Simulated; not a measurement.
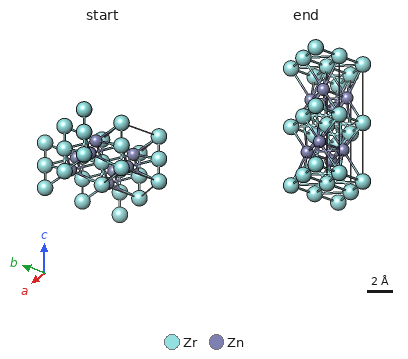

The structure of crystalline ZrZn (a generated structure, set up in P6_3/mmc) before (left) and after (right) a relaxation, at one scale.

Style: ball-and-stick. Shown: the cell of the calculation, repeated 2 × 2 × 1 with one cell outlined, from a free direction.

Case: stacking AA.

These are results of DFT PBE, scalar-relativistic, plane waves, PAW, not measurements.

The input:
```yaml
crystal:
  lattice:
    - [4.7197703823, 0.0, 0.0]
    - [-2.3598851911, 4.0874410511, 0.0]
    - [0.0, 0.0, 3.8569872722]
  atoms:
    - { symbol: Zr, position: [0.0, 0.0, 0.0] }
    - { symbol: Zn, position: [0.3333333333, 0.6666666667, 0.25] }
    - { symbol: Zr, position: [0.0, 0.0, 0.5] }
    - { symbol: Zn, position: [0.6666666667, 0.3333333333, 0.75] }
basis:
  ecutwfc: 420
kpoints:
  mp_grid: { grid: [9, 9, 9] }
hamiltonian:
  xc: pbe
scf:
  occupations: { method: gaussian, width: 0.1 }
output:
  forces: true
  stress: true
  eigenvalues: true
  populations: true
  write_density: true
  write_potential: true
  elf: true
  volumetric_format: npy
relax:
  adjacent_minimum: "off"
  f_tol: 0.01
  max_steps: 45
  cell: { stress_tol: 0.05 }
```

Launched with:
```bash
dft run input.yaml --threads 1 --pin off --max-ram 2560MiB --backend cpu --events-out ev --progress --plain --runs-dir out
```

> Describe what moved and what it gained.

The relaxation stopped without meeting its thresholds, so the last structure isn't shown to be converged. Over 40 accepted moves (44 points after the start) the energy falls by 2605 meV per atom. All forces vanish by symmetry, so only the cell relaxes. The pressure goes from 51.34 to 0.10 GPa. The line search rejected the trial step at point 21 of the run. At 3 points the geometry stayed and the basis and grid were re-selected for the new cell (energy shift of 104 meV per atom at most each time). The atoms keep their places relative to the cell (all moves are under 0.005 Å). The drawn cell changes as follows: a = b 4.720 → 2.975 Å (−37.0 %), c 3.857 → 10.024 Å (+159.9 %); the volume changes by +3.3 %. Near-neighbour distances that change, for instance: Zr1–Zr3 1.928 → 5.012 Å, Zr1–Zr1 4.720 → 2.975 Å, Zn2–Zn2 4.720 → 2.975 Å, Zn2–Zr3 2.891 → 3.038 Å. Bonds break: Zr1–Zr3 (1.93 → 5.01 Å). Among the angles between lasting bonds that change: Zr1–Zn4–Zr1 109.5° → 58.6°, Zn2–Zr1–Zn2 109.5° → 58.6°, Zn2–Zr1–Zn4 70.5° → 121.4°. The space group stays P6_3/mmc (No. 194). The run took 2.5 min on 1 thread of AMD EPYC 9R45 96-Core Processor (Zen 5), on a shared host, peak memory 0.52 GiB.
